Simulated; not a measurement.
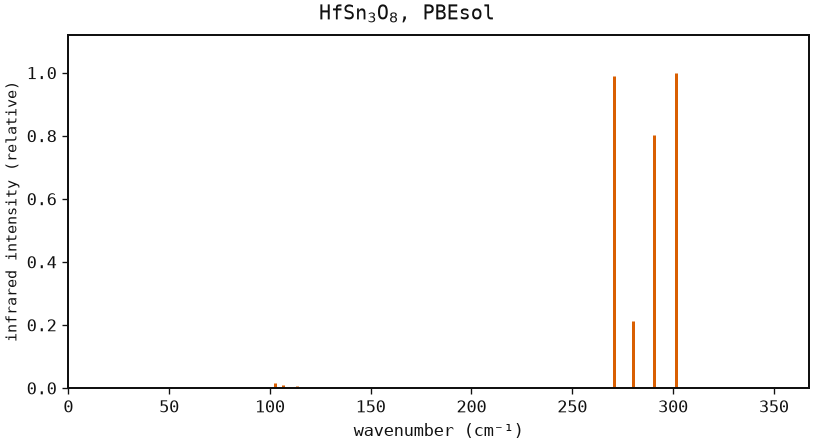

Calculation: perturbation theory at the zone centre of a relaxed insulator, optical modes (intensities summed over a level), dielectric tensors and Born charges, a negative frequency is imaginary, spin-unpolarised plane waves. Level: PBEsol.

- periodic directions: 3
- potentials: PAW
- wave cutoff: 420 eV
- k mesh: 4×4×6

The given structure:
```xyz
12
Lattice="3.6337 -5.0773 0.0000 3.6337 5.0773 0.0000 0.0000 0.0000 3.5473" Properties=species:S:1:pos:R:3 pbc="T T T"
Sn    0.0000    0.0000    0.0000
O     3.6337    1.2662    1.7737
O     3.6337    3.7995    1.7737
Sn    1.8168   -2.5386    1.7737
O     5.4453   -1.2620    0.0000
O     5.4453    1.2620    0.0000
Sn    1.8168    2.5386    1.7737
O     1.8220   -1.2620    0.0000
O     1.8220    1.2620    0.0000
Hf    3.6337    0.0000    0.0000
O     3.6337   -3.7995    1.7737
O     3.6337   -1.2662    1.7737
```

Caption: Infrared spectrum of the zone-centre phonons for HfSn₃O₈, space group Cmmm (No. 65) (cell built by us, not taken from a database). The spectrum is scaled to its strongest line. These are zero-field (TO) frequencies; inactive modes don't show. Modes with imaginary frequency are left out of the spectrum.

One mode is imaginary, the softest at 311.9i cm⁻¹, so the structure is dynamically unstable. The strongest infrared line is at 301.3 cm⁻¹, followed by 270.6 (99 % of it), 290.6 (80 % of it) and 280.4 (21 % of it).

Note: empty bands loosely converged; field response not settled on the k mesh; reference bands not vouched for.

The PBEsol phonon run behind this needed 82 s of wall time on one NVIDIA H100 GPU, with 2 threads of AMD EPYC 7R13 (Zen 3). The host was shared, and the program was a development build.
